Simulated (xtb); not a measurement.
Run report: CH$_{9}$As$_{2}$B, frequency calculation (part 1 of 2)

The run: frequency calculation of CH$_{9}$As$_{2}$B. Method and program: GFN2-xTB (xtb 6.7.1).

The geometry was optimised with GFN2-xTB.

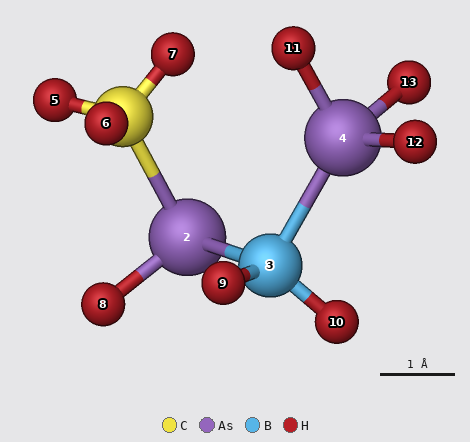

Fig. 1: The structure (ball-and-stick view, seen at a tilt; atoms are numbered from 1 in the order of the input). Bond lengths as drawn: As–B 2.07 to 2.08 Å, As–C 1.99 Å, As–H 1.49 to 1.52 Å, B–H 1.20 Å and C–H 1.09 to 1.10 Å.

### Input file (start.xyz)
```
13

C     -1.81879900     0.22618800    -0.23100000
As    -0.54662700     0.11386400    -1.76223500
B      1.02993600    -0.68765500    -0.66173600
As     1.30548000     0.47973600     1.02404200
H     -2.85294400     0.27149000    -0.57033000
H     -1.70699700    -0.62275700     0.44614300
H     -1.60952300     1.14465500     0.33032800
H     -1.06879200    -1.23232900    -2.23208400
H      0.81573500    -1.76579000    -0.19105000
H      2.09885100    -0.61947100    -1.19413900
H      0.33906600     0.55870800     2.14949500
H      2.46521000     0.18820900     1.90516400
H      1.54939400     1.94516200     0.98740300
```

### File input.inp
```
$symmetry
   desy=0.05
$end
```

Command:
```bash
xtb start.xyz --input input.inp --hess -P 1 | tee run.log
```

### Log
```
* xtb version 6.7.1
   ID    Z sym.   atoms
    1    6 C      1
    2   33 As     2, 4
    3    5 B      3
    4    1 H      5-13

           -------------------------------------------------
          |                Calculation Setup                |
           -------------------------------------------------

          program call               : xtb start.xyz --input input.inp --hess -P 1
          coordinate file            : start.xyz
          omp threads                :                     1

           -------------------------------------------------
          |                 G F N 2 - x T B                 |
           -------------------------------------------------

      * Hamiltonian:
        H0-scaling (s, p, d)           1.850000    2.230000    2.230000
        zeta-weighting                 0.500000
      * Dispersion:
        s8                             2.700000
        a1                             0.520000
        a2                             5.000000
        s9                             5.000000
      * Repulsion:
        kExp                           1.500000    1.000000
        rExp                           1.000000
      * Coulomb:
        alpha                          2.000000
        third order                    shell-resolved
        anisotropic                    true
        a3                             3.000000
        a5                             4.000000
        cn-shift                       1.200000
        cn-exp                         4.000000
        max-rad                        5.000000

          ...................................................
          :                      SETUP                      :
          :.................................................:
          :  # basis functions                  37          :
          :  # atomic orbitals                  35          :
          :  # shells                           19          :
          :  # electrons                        26          :
          :  max. iterations                   250          :
          :  Hamiltonian                  GFN2-xTB          :
          :  restarted?                      false          :
          :  GBSA solvation                  false          :
          :  PC potential                    false          :
          :  electronic temp.          300.0000000     K    :
          :  accuracy                    1.0000000          :
          :  -> integral cutoff          0.2500000E+02      :
          :  -> integral neglect         0.1000000E-07      :
          :  -> SCF convergence          0.1000000E-05 Eh   :
          :  -> wf. convergence          0.1000000E-03 e    :
          :  Broyden damping             0.4000000          :
          :  net charge                          0          :
          :  unpaired electrons                  0          :
          ...................................................

 iter      E             dE          RMSdq      gap      omega  full diag
   1    -12.3588983 -0.123589E+02  0.117E+01    4.46       0.0  T
   2    -12.4945721 -0.135674E+00  0.106E+01    5.12       1.0  T
   3    -12.7381130 -0.243541E+00  0.495E+00    4.48       1.0  T
   4    -12.7138909  0.242220E-01  0.445E+00    5.05       1.0  T
   5    -12.7475262 -0.336353E-01  0.225E+00    4.81       1.0  T
   6    -12.7580624 -0.105362E-01  0.689E-01    4.67       1.0  T
   7    -12.7593937 -0.133133E-02  0.210E-01    4.71       1.0  T
   8    -12.7590066  0.387108E-03  0.390E-01    4.71       1.0  T
   9    -12.7594119 -0.405292E-03  0.610E-02    4.73       1.0  T
  10    -12.7594139 -0.196463E-05  0.220E-02    4.73       1.3  T
  11    -12.7594147 -0.858874E-06  0.386E-03    4.73       7.2  T
  12    -12.7594147  0.270161E-07  0.397E-03    4.74       7.0  T
  13    -12.7594147 -0.355516E-07  0.401E-04    4.74      69.2  T
  14    -12.7594147 -0.484359E-09  0.285E-04    4.74      97.4  T

   *** convergence criteria satisfied after 14 iterations ***

         #    Occupation            Energy/Eh            Energy/eV
      -------------------------------------------------------------
         1        2.0000           -0.6266508             -17.0520
       ...           ...                  ...                  ...
         7        2.0000           -0.4695532             -12.7772
         8        2.0000           -0.4627255             -12.5914
         9        2.0000           -0.4295663             -11.6891
        10        2.0000           -0.4168905             -11.3442
        11        2.0000           -0.4059307             -11.0459
        12        2.0000           -0.3844953             -10.4626
        13        2.0000           -0.3443554              -9.3704 (HOMO)
        14                         -0.1703379              -4.6351 (LUMO)
        15                         -0.1612406              -4.3876
        16                         -0.1340932              -3.6489
        17                         -0.1001612              -2.7255
        18                         -0.0820057              -2.2315
       ...                                ...                  ...
        35                          1.2795566              34.8185
      -------------------------------------------------------------
                  HL-Gap            0.1740175 Eh            4.7353 eV
             Fermi-level           -0.2573466 Eh           -7.0028 eV

 SCC (total)                   0 d,  0 h,  0 min,  0.020 sec
 SCC setup                      ...        0 min,  0.000 sec (  1.683%)
 Dispersion                     ...        0 min,  0.000 sec (  0.606%)
 classical contributions        ...        0 min,  0.000 sec (  0.217%)
 integral evaluation            ...        0 min,  0.002 sec ( 12.347%)
 iterations                     ...        0 min,  0.011 sec ( 55.542%)
 molecular gradient             ...        0 min,  0.006 sec ( 28.393%)
 printout                       ...        0 min,  0.000 sec (  1.099%)

         :::::::::::::::::::::::::::::::::::::::::::::::::::::
         ::                     SUMMARY                     ::
         :::::::::::::::::::::::::::::::::::::::::::::::::::::
         :: total energy             -12.657252671526 Eh    ::
         :: gradient norm              0.000067634018 Eh/a0 ::
         :: HOMO-LUMO gap              4.735257976546 eV    ::
         ::.................................................::
         :: SCC energy               -12.759397689604 Eh    ::
         :: -> isotropic ES            0.026057153306 Eh    ::
         :: -> anisotropic ES          0.001947909236 Eh    ::
         :: -> anisotropic XC          0.003050339197 Eh    ::
         :: -> dispersion             -0.009251942728 Eh    ::
         :: repulsion energy           0.102145018078 Eh    ::
         :: add. restraining           0.000000000000 Eh    ::
         :: total charge               0.000000000000 e     ::
         :::::::::::::::::::::::::::::::::::::::::::::::::::::

           -------------------------------------------------
          |                Numerical Hessian                |
           -------------------------------------------------
step length          :   0.00500
SCC accuracy         :   0.30000
Hessian scale factor :   1.00000
frozen atoms in %    :   0.00000    0
RMS gradient         :   0.00007
estimated CPU  time      0.02 min

writing file <hessian>.

 projected vibrational frequencies (cm⁻¹)
eigval :       -0.00    -0.00     0.00     0.00     0.00     0.00
eigval :       60.89    87.97   138.95   185.71   226.37   227.92
eigval :      284.06   381.60   497.69   547.73   611.43   649.88
eigval :      712.75   817.82   873.73   882.25   888.02   952.17
eigval :      998.72  1008.57  1164.26  1304.98  1459.12  1469.50
eigval :     1800.79  2006.62  2012.50  2016.65  2379.08  2391.64
eigval :     2901.84  2948.13  2989.91
           -------------------------------------------------
          |                Property Printout                |
           -------------------------------------------------

    * Orbital Energies and Occupations

         #    Occupation            Energy/Eh            Energy/eV
      -------------------------------------------------------------
         1        2.0000           -0.6266506             -17.0520
         2        2.0000           -0.5866332             -15.9631
         3        2.0000           -0.5627007             -15.3119
         4        2.0000           -0.4916002             -13.3771
         5        2.0000           -0.4800705             -13.0634
         6        2.0000           -0.4782697             -13.0144
         7        2.0000           -0.4695536             -12.7772
         8        2.0000           -0.4627259             -12.5914
         9        2.0000           -0.4295658             -11.6891
        10        2.0000           -0.4168897             -11.3441
        11        2.0000           -0.4059309             -11.0459
        12        2.0000           -0.3844952             -10.4626
        13        2.0000           -0.3443552              -9.3704 (HOMO)
        14                         -0.1703380              -4.6351 (LUMO)
        15                         -0.1612406              -4.3876
        16                         -0.1340932              -3.6489
        17                         -0.1001614              -2.7255
        18                         -0.0820052              -2.2315
        19                         -0.0124326              -0.3383
        20                          0.0147167               0.4005
        21                          0.0855404               2.3277
        22                          0.1143392               3.1113
        23                          0.1200268               3.2661
        24                          0.1457016               3.9647
       ...                                ...                  ...
        35                          1.2795565              34.8185
      -------------------------------------------------------------
                  HL-Gap            0.1740172 Eh            4.7352 eV
             Fermi-level           -0.2573466 Eh           -7.0028 eV

     #   Z          covCN         q      C6AA      α(0)
     1   6 C        3.689    -0.140    23.400     6.923
     2  33 As       2.972     0.047   212.855    26.736
     3   5 B        3.735     0.159    19.917     7.208
     4  33 As       4.007     0.075   212.019    26.682
     5   1 H        0.925     0.042     2.427     2.436
     6   1 H        0.925     0.036     2.507     2.476
     7   1 H        0.924     0.023     2.692     2.566
     8   1 H        0.970    -0.039     3.831     3.059
     9   1 H        0.929    -0.099     5.524     3.675
    10   1 H        0.929    -0.103     5.678     3.726
    11   1 H        0.973     0.005     2.960     2.689
    12   1 H        0.973    -0.004     3.114     2.758
    13   1 H        0.973    -0.001     3.074     2.740

 Mol. C6AA /au·bohr⁶  :       3022.104075
 Mol. C8AA /au·bohr⁸  :     134713.759263
 Mol. α(0) /au        :         93.674175

Wiberg/Mayer (AO) data.
largest (>0.10) Wiberg bond orders for each atom

 ---------------------------------------------------------------------------
     #   Z sym  total        # sym  WBO       # sym  WBO       # sym  WBO
```

Timing: the xtb run behind this (13 atoms in its input) took 1.2 s (wall time) on one thread of Intel Xeon at 2.5 GHz (Skylake/Cascade Lake). The host was shared, so the time is rough.
